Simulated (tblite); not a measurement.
# IPEA1-xTB run of C2H2F2O (SMILES FC1OC1F)

Aim: the energy change on altering one bond length of C2H2F2O at IPEA1-xTB, from 2 runs. Input form: an ASE script.

The results are computed with tblite 0.8.0.

22 further runs of the same task are left out: 22 set aside as unsound or not needed.

### Step 1. Starting point

C2H2F2O has 7 atoms, charge 0, and is taken as a singlet. As SMILES, `FC1OC1F`. Geometry: relaxed at PBE0-D4/def2-TZVP.

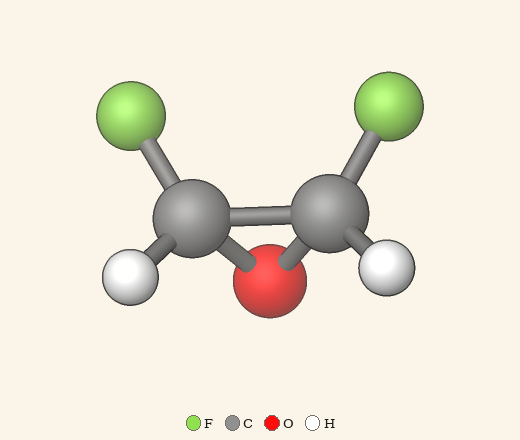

The structure, seen from a chosen angle (fluorine green, carbon grey, oxygen red, hydrogen white).

### Step 2. Energy and gradient at IPEA1-xTB

The input, geom.xyz:

```xyz
7

F     -1.664000     0.243600     0.558700
C     -0.421700    -0.262000     0.552400
O     -0.074300    -0.991300    -0.585800
C      0.527200     0.256600    -0.415700
F      0.116200     1.216500    -1.257500
H     -0.164000    -0.696100     1.514300
H      1.606300     0.271400    -0.291800
```

The input, xtb_job.py:

```python
import json
import numpy as np
from ase.io import read
from tblite.ase import TBLite
from ase.units import kJ, mol as mol_
from ase.units import Debye

system = read("geom.xyz")
start = system.get_positions()

system.calc = TBLite(
    method="IPEA1-xTB",
    charge=0,
    accuracy=0.1,
    spin_polarization=1.0,
    verbosity=0,
)
print(f"Energy: {system.get_potential_energy() / (kJ / mol_):.6f} kJ/mol")
print(f"Dipole: {np.linalg.norm(system.get_dipole_moment()) / Debye:.4f} D")
for a, q in zip(system, system.get_charges()):
    print(f"{a.symbol}{a.index + 1} {q:+.4f}")
print("Forces (eV/angstrom):")
for a, F in zip(system, system.get_forces()):
    print(f"{a.symbol:<2} {F[0]:11.6f} {F[1]:11.6f} {F[2]:11.6f}")
json.dump(dict(energy=system.get_potential_energy(), forces=system.get_forces().tolist(), dipole=system.get_dipole_moment().tolist(), charges=system.get_charges().tolist(),
               symbols=system.get_chemical_symbols(), start=start.tolist(), final=system.positions.tolist()), open("results.json", "w"))
```

Launch:

```console
$ python xtb_job.py
```

The program printed:

```text
Energy: -56338.119071 kJ/mol
Dipole: 4.1197 D
F1 -0.1698
C2 +0.1890
O3 -0.2432
C4 +0.1890
F5 -0.1698
H6 +0.1024
H7 +0.1024
Forces (eV/angstrom):
F    -0.050997    0.038746   -0.058618
C    -0.146291   -0.308230    0.611439
O    -0.189011   -0.138527   -0.258187
C     0.655502    0.130427   -0.206725
F    -0.076665    0.025142   -0.032509
H    -0.020557    0.167845   -0.105780
H    -0.171981    0.084597    0.050379
```

Wall time 0.79 s (1 thread of Intel Xeon at 2.70GHz, shared host).

### Step 3. The distorted shape, same level

The input, molecule.xyz:

```xyz
7

F     -1.825831     0.241380     0.540119
C     -0.583531    -0.264220     0.533819
O     -0.236131    -0.993520    -0.604381
C      0.365369     0.254380    -0.434281
F     -0.045631     1.214280    -1.276081
H     -0.325831    -0.698320     1.495719
H      1.606300     0.271400    -0.291800
```

The input, job.py:

```python
import json
import numpy as np
from ase.io import read
from tblite.ase import TBLite
from ase.units import kcal, mol as mol_
from ase.units import Debye

atoms = read("molecule.xyz")
start = atoms.get_positions()

atoms.calc = TBLite(
    method="IPEA1-xTB",
    charge=0,
    multiplicity=1,
    accuracy=0.1,
    spin_polarization=1.0,
    verbosity=0,
)
print(f"E: {atoms.get_potential_energy() / (kcal / mol_):.6f} kcal/mol")
print(f"Dipole: {np.linalg.norm(atoms.get_dipole_moment()) / Debye:.4f} D")
for a, q in zip(atoms, atoms.get_charges()):
    print(f"{a.symbol}{a.index + 1} {q:+.4f}")
print("Forces (eV/angstrom):")
for a, F in zip(atoms, atoms.get_forces()):
    print(f"{a.symbol:<2} {F[0]:11.6f} {F[1]:11.6f} {F[2]:11.6f}")
json.dump(dict(energy=atoms.get_potential_energy(), forces=atoms.get_forces().tolist(), dipole=atoms.get_dipole_moment().tolist(), charges=atoms.get_charges().tolist(),
               symbols=atoms.get_chemical_symbols(), start=start.tolist(), final=atoms.positions.tolist()), open("results.json", "w"))
```

Launch:

```console
$ python job.py
```

The program printed:

```text
E: -13454.588341 kcal/mol
Dipole: 4.0238 D
F1 -0.1689
C2 +0.1890
O3 -0.2414
C4 +0.1898
F5 -0.1654
H6 +0.1003
H7 +0.0965
Forces (eV/angstrom):
F    -0.037800    0.041777   -0.061776
C     0.005873   -0.247580    0.674782
O     0.100961    0.107531   -0.302330
C     4.442036    0.110401    0.146298
F     0.259135   -0.205770    0.185413
H    -0.017760    0.179771   -0.113127
H    -4.752444    0.013871   -0.529259
```

Wall time 0.71 s (1 thread of Intel Xeon at 2.70GHz, shared host).

### Step 4. Summary of results

At IPEA1-xTB:

```
                                                         quantity         value
                                        first shape: total energy  -21.45806 Eh
                                       first shape: dipole moment        4.12 D
                            first shape: largest force on an atom    0.700 eV/Å
                                    distorted shape: total energy  -21.44125 Eh
                                   distorted shape: dipole moment        4.02 D
                        distorted shape: largest force on an atom    4.782 eV/Å
energy change with the C4–H7 bond stretched from 1.086 to 1.249 Å      0.457 eV
```

**Reading.** With the C4–H7 bond stretched from 1.086 to 1.249 Å the energy rises by 0.46 eV (10.5 kcal/mol). The first shape isn't relaxed at this level, so the change isn't measured from a minimum. The largest force (first shape) is 0.70 eV/Å: the shape isn't a stationary point for this species at this level.
